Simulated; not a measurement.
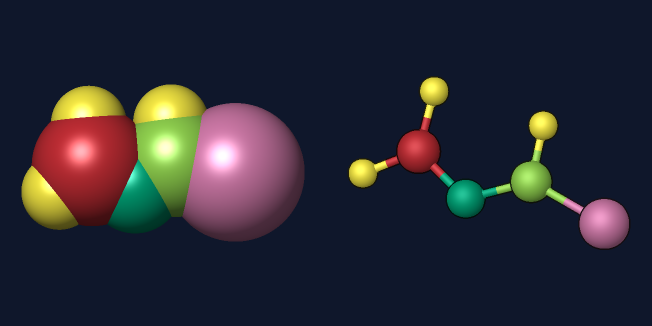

Two views of one molecule. Colours: boron red, oxygen teal, silicon pink, carbon green, hydrogen yellow.

Computed geometry: PBE0-D4/def2-TZVP optimisation. No frequency run is at hand to confirm it as a minimum.

Question: Count the atoms of each element.

Answer: CH3BOSi, 7 atoms: 1 carbon, 3 hydrogen, 1 boron, 1 oxygen and 1 silicon.

Question: How many atoms are distinct by symmetry?

Answer: 7: 1 B, 1 O, 1 Si, 1 C, 1 H, 1 H, 1 H.

Question: Give the symmetry (Schoenflies symbol).

Answer: Cs.

Question: Count the bonded pairs by element.

Answer: 2 B–H, 1 B–O, 1 C–Si, 1 C–H, 1 C–O. Sticks follow a distance rule.

The parts below concern this one geometry. Atoms keep their numbers from picture to picture.

**Shape**

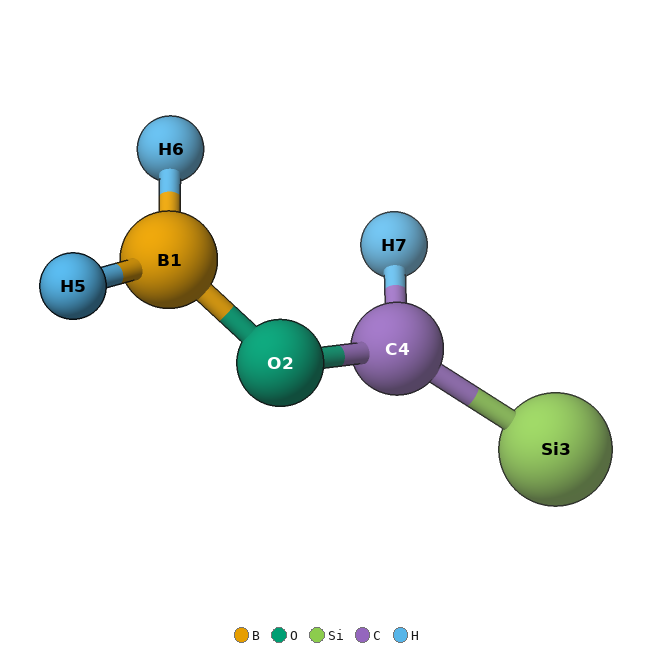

No frequency run is at hand to confirm it as a minimum.

Which atoms are bonded, and how long are the bonds?

```csv
bond,length (Å)
B1–O2,1.352
B1–H5,1.194
B1–H6,1.200
O2–C4,1.360
Si3–C4,1.723
C4–H7,1.108
```

**Dipole moment**

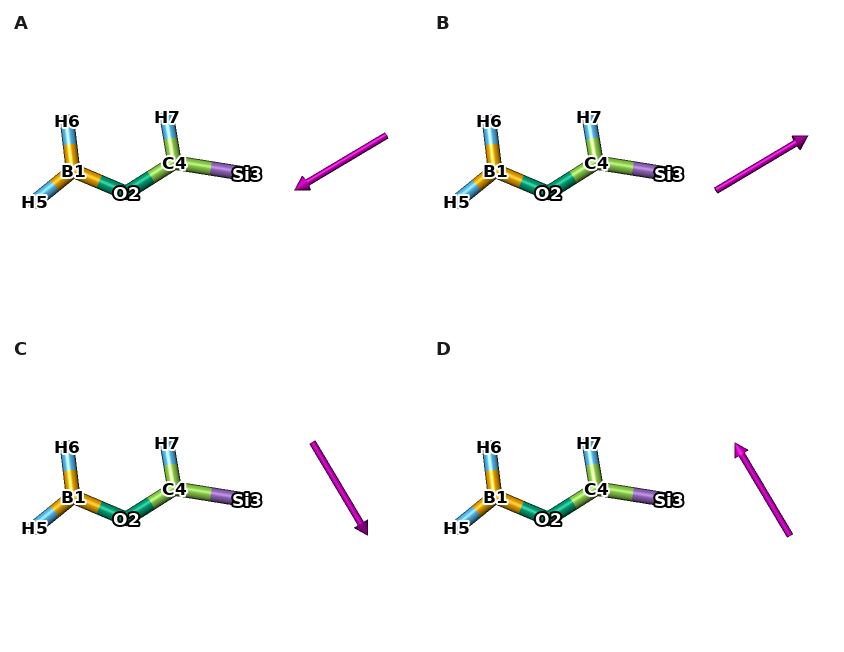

The same molecule four times, each with an arrow. No frequency run is at hand to confirm it as a minimum. Level of theory: RKS PBE0-D4/def2-TZVP.

Question: Which arrow points along the dipole moment, from the negative to the positive end?

Answer: B. The dipole moment is 0.89 D; it points from the side of H5 to the side of Si3 (the outermost atoms at the two ends).

**Electronic properties**

No frequency run is at hand to confirm it as a minimum. Properties computed with RKS PBE0-D4/def2-TZVPP.

Predict the main results.

- HOMO energy (Kohn–Sham orbital): −6.27 eV
- LUMO energy (Kohn–Sham orbital): −2.91 eV
- HOMO–LUMO gap: 3.36 eV
- dispersion correction: −10.9 kJ/mol

**Charges**

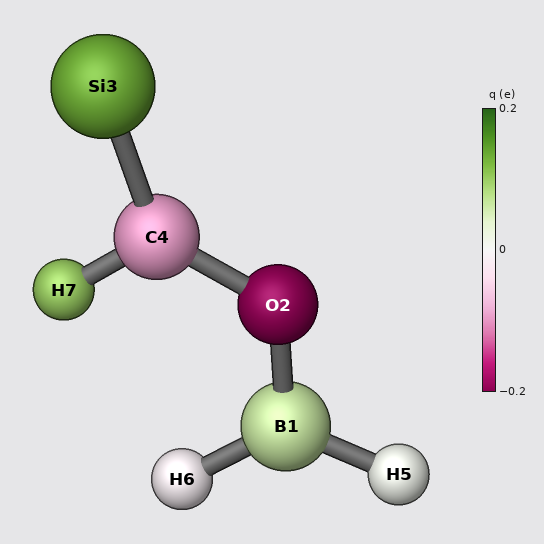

Atoms are coloured by their Mulliken charges. No frequency run is at hand to confirm it as a minimum. Level of theory: RKS PBE0-D4/def2-TZVP.

Question: Which atom carries the highest charge (most positive or least negative)?

Answer: Si3 (0.13 e).

Question: And the lowest?

Answer: O2 (−0.20 e).

Give the Mulliken charges atom by atom.

```json
{"atom": "B1", "value (e)": "0.06"}
{"atom": "O2", "value (e)": "−0.20"}
{"atom": "Si3", "value (e)": "0.13"}
{"atom": "C4", "value (e)": "−0.09"}
{"atom": "H5", "value (e)": "0.01"}
{"atom": "H6", "value (e)": "−0.01"}
{"atom": "H7", "value (e)": "0.10"}
```

Mulliken values depend strongly on the basis set and can even reverse the polarity of a bond.

Wall-clock times with 7 atoms in the input: PBE0-D4/def2-TZVPP, 3.7 s; PBE0-D4/def2-TZVP, 77 s. They ran on 2 threads of Arm Neoverse V1. Launch command: `dft run in.yaml --threads 2 --pin off --events-out ev --progress --plain --max-ram 4352MiB`. The times give a sense of scale, and aren't a controlled comparison. The hosts were shared, and the program was a development build.
